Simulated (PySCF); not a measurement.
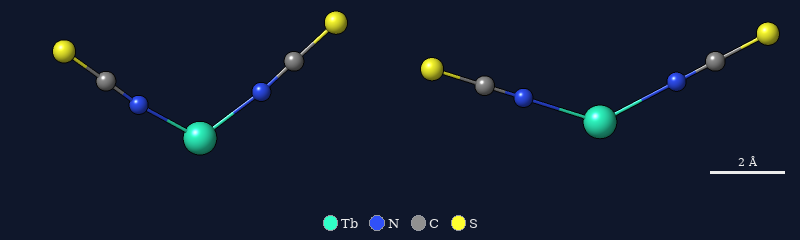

Two geometries of TbC$_{2}$N$_{2}$S$_{2}$ (charge +1), drawn at one scale. One is the start of a relaxation, the other its converged end. A ball-and-stick model, seen at a tilt.

All numbers below come from RKS PBE0, Tb lcecp-1-SVP with ECP54, N def2-SVP, C def2-SVP, S def2-SVP; non-relativistic Hamiltonian with scalar-relativistic core potentials; density fitting in PySCF. Settings: symmetry kept (C2v).

**Which one is relaxed?**

The left one is the relaxed one. The largest moves after the best rigid fit, 0.99 Å, are those of S atoms. Largest moves by element: S 0.99 Å, C 0.60 Å, N 0.50 Å, Tb 0.49 Å. Some distances before and after: N–Tb 2.344 → 2.085 Å, C–S 1.610 → 1.554 Å, C–N 1.190 → 1.221 Å. Among the angles between lasting bonds that change: N–Tb–N 131.8° → 110.7°, Tb–N–C 180.0° → 173.1°. Over 15 geometry steps the energy falls by 1.163 eV. The largest force component goes from 4.6 to 0.0075 eV/Å. Cost: 82 s on 2 threads of Intel(R) Xeon(R) 6975P-C (Granite Rapids), on a shared host, peak memory 0.96 GiB.
